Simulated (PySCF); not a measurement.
**Excited-state calculation of C₄H₈FNSi₂**

System: C₄H₈FNSi₂, SMILES C[C@@H]1[SiH2][C@H](F)[Si@@H]1C#N.
Method: TDDFT wB97X-D/def2-SVPD, vertical, gas phase, core orbitals frozen in the response (PySCF 2.14.0).

The geometry comes from this level: GFN2-xTB. It belongs to a series of runs on one base structure; here: wB97X-D/def2-SVPD; 6 states; conv 1e-08.

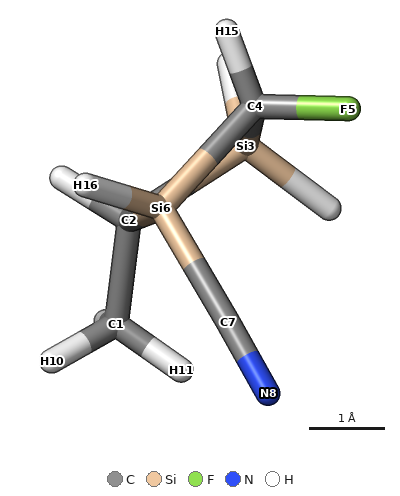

*The structure as given in the input (stick view, seen at an oblique angle; atoms are numbered from 1 in the order of the input).*

Bond lengths as drawn: C–C 1.53 Å, C–F 1.39 Å, C–H 1.09 Å, C–N 1.15 Å, C–Si 1.86 to 1.94 Å and H–Si 1.46 Å.

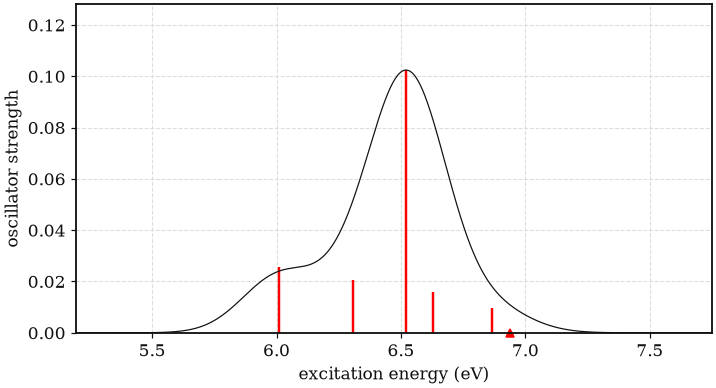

*Computed excitations as sticks (degenerate states added up, dark ones marked on the axis), with a Gaussian envelope of 0.35 eV full width at half maximum, scaled to the tallest.*

Of the 6 states the lowest lies at 6.01 eV (f = 0.026); the strongest line is at 6.52 eV, or 190 nm (f = 0.102).

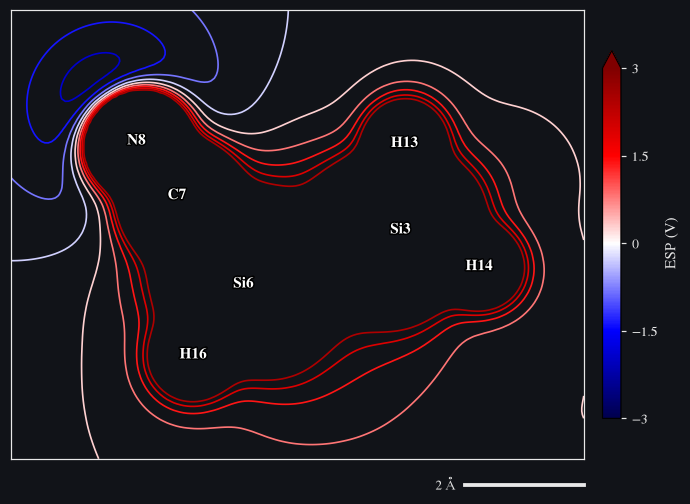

*Molecular electrostatic potential on the plane of atoms C7, Si6 and H16.*

The plane passes through Si, C, N and H nuclei.

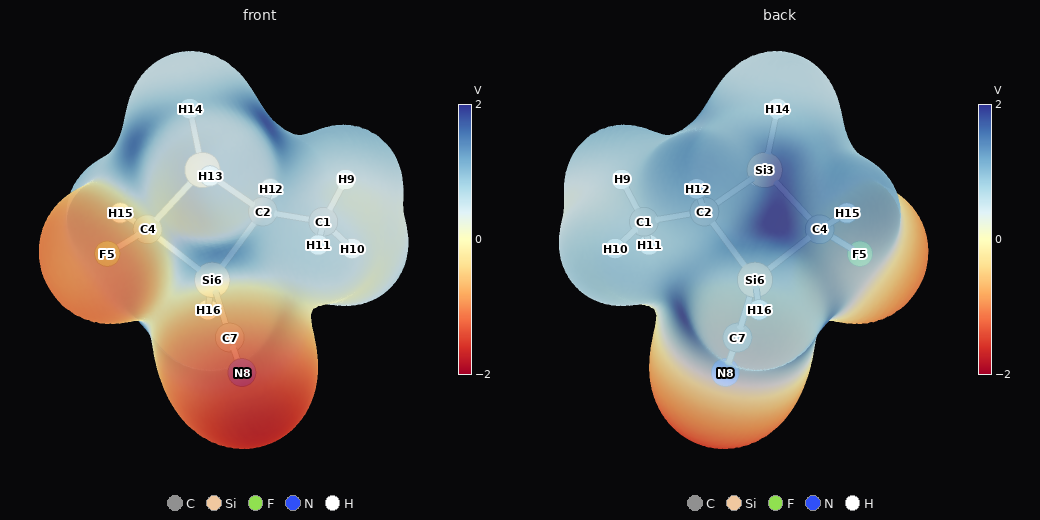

*The molecular electrostatic potential painted on the density surface at 0.002 e/bohr³, seen face on and from behind; the colour scale runs from red (negative) to blue (positive).*

A positive charge is drawn to the negative regions and a negative charge to the positive ones. Its dipole moment is 5.09 D.

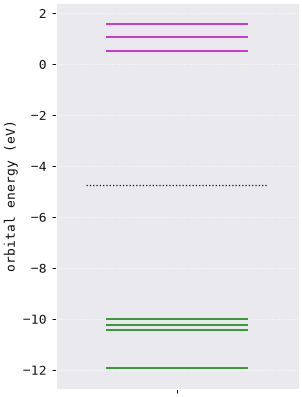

*Orbital energies near the frontier; the dotted line parts filled from empty levels, and levels within 0.02 eV of each other stand side by side.*

Highest filled −9.98 eV, lowest empty 0.51 eV, 10.49 eV apart.

These pictures come from the run below.

**Input**
```
{"job": {"kind": "uv", "xc": "wB97X-D", "basis": "def2-SVPD", "nstates": 6, "ntriplets": 5, "tda": false, "scf": {"conv": 1e-08}}, "charge": 0, "multiplicity": 1}
C      1.823136    -0.753982    -0.474984
C      0.847273     0.398365    -0.260229
Si     0.159301     0.677782     1.526517
C     -1.554711     0.972649     0.659874
F     -2.661023     0.368097     1.242650
Si    -0.918744     0.234116    -1.013362
C     -1.363556    -1.571357    -1.142608
N     -1.605033    -2.687652    -1.226212
H      2.745383    -0.585563     0.078507
H      2.076209    -0.859799    -1.528986
H      1.392208    -1.694050    -0.137680
H      1.323246     1.311657    -0.628351
H      0.147675    -0.533761     2.337523
H      0.690249     1.827428     2.258214
H     -1.821218     2.030595     0.572892
H     -1.287994     0.874418    -2.275175
```

The first line tells a small driver script what to run in PySCF; the rest is the geometry in Å.

Launch command:
```bash
OMP_NUM_THREADS=1 python <driver script> task.json out
```

**Output**
```
final grid: 134256 points
cycle   1  E = -890.1816401751  dE =  8.267e-01  |g| = 6.323e-01  |ddm| = 5.227e+00
cycle   2  E = -890.1268009130  dE =  5.484e-02  |g| = 8.798e-01  |ddm| = 1.570e+00
cycle   3  E = -890.2774932014  dE = -1.507e-01  |g| = 9.615e-02  |ddm| = 8.586e-01
cycle   4  E = -890.2790018576  dE = -1.509e-03  |g| = 6.286e-02  |ddm| = 1.686e-01
cycle   5  E = -890.2798105825  dE = -8.087e-04  |g| = 1.117e-02  |ddm| = 7.596e-02
cycle   6  E = -890.2798383705  dE = -2.779e-05  |g| = 3.678e-03  |ddm| = 2.385e-02
cycle   7  E = -890.2798419417  dE = -3.571e-06  |g| = 8.857e-04  |ddm| = 7.275e-03
cycle   8  E = -890.2798422428  dE = -3.011e-07  |g| = 3.040e-04  |ddm| = 2.349e-03
cycle   9  E = -890.2798422784  dE = -3.561e-08  |g| = 7.249e-05  |ddm| = 8.079e-04
cycle  10  E = -890.2798422809  dE = -2.505e-09  |g| = 2.839e-05  |ddm| = 2.008e-04
converged SCF energy = -890.2798422809

Static polarisability (au): isotropic 99.237, principal 89.767 95.359 112.584

Singlet excitations
state   eV       nm        f      main configurations
  1   6.0079    206.4   0.02580   H->L 0.59, H-1->L 0.18, H->L+1 0.10
  2   6.3082    196.5   0.02059   H-1->L 0.63, H->L+1 0.22
  3   6.5210    190.1   0.10242   H->L+1 0.44, H->L 0.30, H-1->L 0.13
  4   6.6291    187.0   0.01608   H-2->L 0.80, H-2->L+1 0.10
  5   6.8674    180.5   0.00957   H-1->L+1 0.74, H-1->L+2 0.12
  6   6.9363    178.7   0.00066   H-2->L+1 0.47, H->L+2 0.22, H-2->L 0.08

Triplet excitations (Tamm-Dancoff, eV): 5.5385 5.8834 6.0415 6.1377 6.2023
```

**Key numbers**

```csv
quantity,value
outcome,converged
total energy,−890.279842 hartree
HOMO,−9.98 eV
LUMO,0.51 eV
dipole moment,5.09 D
mean polarisability,99.24 a.u.
lowest singlet excitation,6.01 eV
hardware,"1 CPU thread, shared host"
wall time,2.5 min
peak memory,1 GiB
```

**Remarks**

Settings noted for this run: wB97X-D/def2-SVPD; 6 states; conv 1e-08.
